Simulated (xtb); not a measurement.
## Geometry relaxation, with input and output: C$_{5}$HF$_{7}$O$_{2}$Zn (part 1 of 3)

The run: geometry relaxation of C$_{5}$HF$_{7}$O$_{2}$Zn. Method and program: GFN2-xTB (xtb 6.7.1 later snapshot).

The geometry comes from this level: PBE0-D4/def2-TZVP.

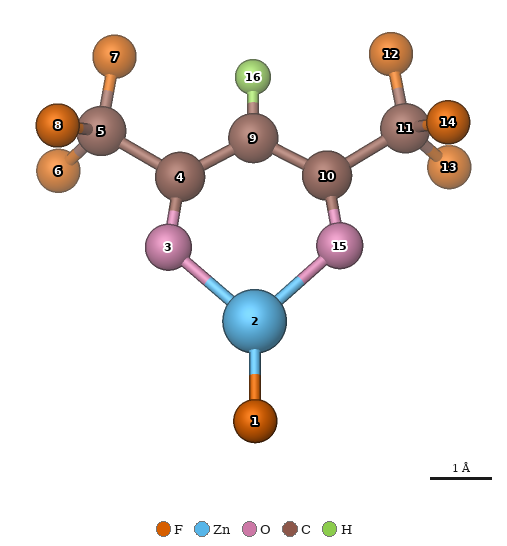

Figure 1. The structure as given in the input (ball-and-stick view, seen at a tilt; atoms are numbered from 1 in the order of the input). Sticks mark near contacts. Bond lengths as drawn: C–C 1.39 to 1.54 Å, C–F 1.33 Å, C–H 1.08 Å, C–O 1.26 Å, F–Zn 1.76 Å and O–Zn 1.94 Å.

Key numbers:

- outcome: converged
- electrons treated: 84
- total energy: −53.065526 hartree
- dispersion energy: −0.014066 hartree
- basis functions: 61
- HOMO: −13.49 eV
- LUMO: −10.65 eV
- dipole moment: 3.13 D
- hardware: 1 thread of Arm Neoverse V1, 24 GiB of memory available, shared host
- peak memory: 0.076 GiB

Input (start.xyz):
```
16
C5HF7O2Zn
F      3.04050000     1.75430000    -2.63410000
Zn     1.82150000     1.05060000    -1.57760000
O      0.08980000     1.67000000    -0.96110000
C     -0.65370000     1.01120000    -0.19170000
C     -1.97110000     1.73550000     0.13770000
F     -1.70870000     2.90300000     0.71720000
F     -2.74600000     1.02870000     0.95760000
F     -2.64990000     1.96270000    -0.98280000
C     -0.41960000    -0.24190000     0.36430000
C      0.74590000    -0.95780000     0.11280000
C      0.92520000    -2.33890000     0.76790000
F     -0.11500000    -2.67840000     1.52630000
F      2.01300000    -2.33490000     1.53230000
F      1.07330000    -3.26610000    -0.17340000
O      1.72090000    -0.62540000    -0.60660000
H     -1.16620000    -0.67260000     1.01100000
```

Launch command:
```bash
xtb start.xyz --gfn2 -o vtight -P 1 > run.log
```

The program's output:
```
* xtb version 6.7.1
   ID    Z sym.   atoms
    1    9 F      1, 6-8, 12-14
    2   30 Zn     2
    3    8 O      3, 15
    4    6 C      4, 5, 9-11
    5    1 H      16

           -------------------------------------------------
          |                Calculation Setup                |
           -------------------------------------------------

          program call               : xtb start.xyz --gfn2 -o vtight -P 1
          coordinate file            : start.xyz
          omp threads                :                     1

           -------------------------------------------------
          |                 G F N 2 - x T B                 |
           -------------------------------------------------

      * Hamiltonian:
        H0-scaling (s, p, d)           1.850000    2.230000    2.230000
        zeta-weighting                 0.500000
      * Dispersion:
        s8                             2.700000
        a1                             0.520000
        a2                             5.000000
        s9                             5.000000
      * Repulsion:
        kExp                           1.500000    1.000000
        rExp                           1.000000
      * Coulomb:
        alpha                          2.000000
        third order                    shell-resolved
        anisotropic                    true
        a3                             3.000000
        a5                             4.000000
        cn-shift                       1.200000
        cn-exp                         4.000000
        max-rad                        5.000000

          ...................................................
          :                      SETUP                      :
          :.................................................:
          :  # basis functions                  61          :
          :  # atomic orbitals                  61          :
          :  # shells                           31          :
          :  # electrons                        84          :
          :  max. iterations                   250          :
          :  Hamiltonian                  GFN2-xTB          :
          :  restarted?                      false          :
          :  GBSA solvation                  false          :
          :  PC potential                    false          :
          :  electronic temp.          300.0000000     K    :
          :  accuracy                    1.0000000          :
          :  -> integral cutoff          0.2500000E+02      :
          :  -> integral neglect         0.1000000E-07      :
          :  -> SCF convergence          0.1000000E-05 Eh   :
          :  -> wf. convergence          0.1000000E-03 e    :
          :  Broyden damping             0.4000000          :
          :  net charge                          0          :
          :  unpaired electrons                  0          :
          ...................................................

 iter      E             dE          RMSdq      gap      omega  full diag
   1    -53.0762441 -0.530762E+02  0.728E+00    2.43       0.0  T
   2    -53.2482740 -0.172030E+00  0.382E+00    2.57       1.0  T
   3    -53.2505456 -0.227157E-02  0.219E+00    2.91       1.0  T
   4    -53.2875921 -0.370465E-01  0.744E-01    2.85       1.0  T
   5    -53.2950575 -0.746535E-02  0.158E-01    2.85       1.0  T
   6    -53.2953502 -0.292791E-03  0.730E-02    2.86       1.0  T
   7    -53.2953774 -0.271399E-04  0.364E-02    2.85       1.0  T
   8    -53.2953841 -0.672011E-05  0.158E-02    2.85       1.6  T
   9    -53.2953848 -0.718700E-06  0.524E-03    2.85       4.8  T
  10    -53.2953850 -0.182357E-06  0.168E-03    2.85      14.9  T
  11    -53.2953850 -0.306110E-07  0.893E-04    2.85      28.0  T
  12    -53.2953850 -0.295022E-08  0.254E-04    2.85      98.4  T

   *** convergence criteria satisfied after 12 iterations ***

         #    Occupation            Energy/Eh            Energy/eV
      -------------------------------------------------------------
         1        2.0000           -0.9287125             -25.2716
       ...           ...                  ...                  ...
        36        2.0000           -0.5603048             -15.2467
        37        2.0000           -0.5487714             -14.9328
        38        2.0000           -0.5109445             -13.9035
        39        2.0000           -0.5085686             -13.8389
        40        2.0000           -0.5024505             -13.6724
        41        2.0000           -0.4994138             -13.5897
        42        2.0000           -0.4933865             -13.4257 (HOMO)
        43                         -0.3886317             -10.5752 (LUMO)
        44                         -0.3260154              -8.8713
        45                         -0.2741882              -7.4610
        46                         -0.1215926              -3.3087
        47                         -0.0638500              -1.7374
       ...                                ...                  ...
        61                          0.5425523              14.7636
      -------------------------------------------------------------
                  HL-Gap            0.1047547 Eh            2.8505 eV
             Fermi-level           -0.4410091 Eh          -12.0005 eV

 SCC (total)                   0 d,  0 h,  0 min,  0.015 sec
 SCC setup                      ...        0 min,  0.000 sec (  0.678%)
 Dispersion                     ...        0 min,  0.000 sec (  0.491%)
 classical contributions        ...        0 min,  0.000 sec (  0.093%)
 integral evaluation            ...        0 min,  0.002 sec ( 12.419%)
 iterations                     ...        0 min,  0.009 sec ( 58.701%)
 molecular gradient             ...        0 min,  0.004 sec ( 26.938%)
 printout                       ...        0 min,  0.000 sec (  0.589%)

         :::::::::::::::::::::::::::::::::::::::::::::::::::::
         ::                     SUMMARY                     ::
         :::::::::::::::::::::::::::::::::::::::::::::::::::::
         :: total energy             -53.061921370163 Eh    ::
         :: gradient norm              0.026490566179 Eh/a0 ::
         :: HOMO-LUMO gap              2.850521549105 eV    ::
         ::.................................................::
         :: SCC energy               -53.295345364577 Eh    ::
         :: -> isotropic ES            0.202573239703 Eh    ::
         :: -> anisotropic ES          0.007884648598 Eh    ::
         :: -> anisotropic XC         -0.043948168665 Eh    ::
         :: -> dispersion             -0.013966711448 Eh    ::
         :: repulsion energy           0.233423994414 Eh    ::
         :: add. restraining           0.000000000000 Eh    ::
         :: total charge              -0.000000000000 e     ::
         :::::::::::::::::::::::::::::::::::::::::::::::::::::

      -----------------------------------------------------------
     |                   =====================                   |
     |                        A N C O P T                        |
     |                   =====================                   |
     |               Approximate Normal Coordinate               |
     |                Rational Function Optimizer                |
      -----------------------------------------------------------

          ...................................................
          :                      SETUP                      :
          :.................................................:
          :   optimization level         verytight          :
          :   max. optcycles                   320          :
          :   ANC micro-cycles                  20          :
          :   degrees of freedom                42          :
          :.................................................:
          :   RF solver                   davidson          :
          :   write xtbopt.log                true          :
          :   linear?                        false          :
          :   energy convergence         0.1000000E-06 Eh   :
          :   grad. convergence          0.2000000E-03 Eh/α :
          :   maximum RF displ.          1.0000000          :
          :   Hlow (freq-cutoff)         0.1000000E-01      :
          :   Hmax (freq-cutoff)         5.0000000          :
          :   S6 in model hess.         20.0000000          :
          ...................................................

generating ANC from exact Hessian ...
Using Lindh-Hessian (1995)
 Shifting diagonal of input Hessian by    9.8413441236496375E-003
 Lowest  eigenvalues of input Hessian
    0.000000    0.000000    0.000000    0.000000    0.000000    0.000000
    0.010000    0.012997    0.015216    0.019428    0.020294    0.024295
    0.026045    0.028162    0.046899    0.056777    0.079221    0.080204
 Highest eigenvalues
    1.791119    1.791415    1.804789    1.814608    2.173577    2.192814

........................................................................
.............................. CYCLE    1 ..............................
........................................................................

 iter      E             dE          RMSdq      gap      omega  full diag
   1    -53.2953850 -0.532954E+02  0.568E-05    2.85       0.0  T
   2    -53.2953850 -0.287272E-10  0.396E-05    2.85     631.6  T
   3    -53.2953850 -0.274056E-10  0.205E-05    2.85    1217.8  T
     SCC iter.                  ...        0 min,  0.003 sec
     gradient                   ...        0 min,  0.004 sec
 * total energy  :   -53.0619214 Eh     change       -0.8310295E-09 Eh
   gradient norm :     0.0264899 Eh/α   predicted     0.0000000E+00 (-100.00%)
   displ. norm   :     0.0935836 α      lambda       -0.1796522E-02
   maximum displ.:     0.0680888 α      in ANC's #10, #24, #27, ...

........................................................................
.............................. CYCLE    2 ..............................
........................................................................

 iter      E             dE          RMSdq      gap      omega  full diag
   1    -53.2945350 -0.532945E+02  0.137E-01    2.86       0.0  T
   2    -53.2945826 -0.475679E-04  0.789E-02    2.85       1.0  T
   3    -53.2945939 -0.113409E-04  0.536E-02    2.85       1.0  T
   4    -53.2946278 -0.338127E-04  0.628E-03    2.85       4.0  T
   5    -53.2946281 -0.303832E-06  0.294E-03    2.85       8.5  T
   6    -53.2946281 -0.202723E-07  0.930E-04    2.85      26.9  T
   7    -53.2946281 -0.253858E-08  0.367E-04    2.85      68.0  T
     SCC iter.                  ...        0 min,  0.005 sec
     gradient                   ...        0 min,  0.004 sec
 * total energy  :   -53.0633858 Eh     change       -0.1464475E-02 Eh
   gradient norm :     0.0187536 Eh/α   predicted    -0.9061289E-03 ( -38.13%)
   displ. norm   :     0.1937026 α      lambda       -0.2697919E-02
   maximum displ.:     0.1092761 α      in ANC's #10, #24, #11, ...

........................................................................
.............................. CYCLE    3 ..............................
........................................................................

 iter      E             dE          RMSdq      gap      omega  full diag
   1    -53.2940671 -0.532941E+02  0.334E-01    2.86       0.0  T
   2    -53.2943891 -0.322015E-03  0.185E-01    2.85       1.0  T
   3    -53.2944439 -0.548213E-04  0.124E-01    2.85       1.0  T
   4    -53.2946168 -0.172922E-03  0.942E-03    2.85       2.7  T
   5    -53.2946173 -0.498548E-06  0.449E-03    2.85       5.6  T
   6    -53.2946174 -0.384089E-07  0.183E-03    2.85      13.7  T
   7    -53.2946174 -0.865712E-08  0.617E-04    2.85      40.5  T
   8    -53.2946174 -0.221842E-08  0.271E-04    2.85      92.2  T
     SCC iter.                  ...        0 min,  0.006 sec
     gradient                   ...        0 min,  0.004 sec
 * total energy  :   -53.0650030 Eh     change       -0.1617167E-02 Eh
   gradient norm :     0.0116451 Eh/α   predicted    -0.1399575E-02 ( -13.46%)
   displ. norm   :     0.0794953 α      lambda       -0.4677634E-03
   maximum displ.:     0.0595103 α      in ANC's #11, #24, #28, ...

........................................................................
.............................. CYCLE    4 ..............................
........................................................................
```

Cost: the xtb run behind this (16 atoms in its input) took 0.16 s of wall time on one thread of Arm Neoverse V1. The machine was shared with other jobs, which can slow a run.
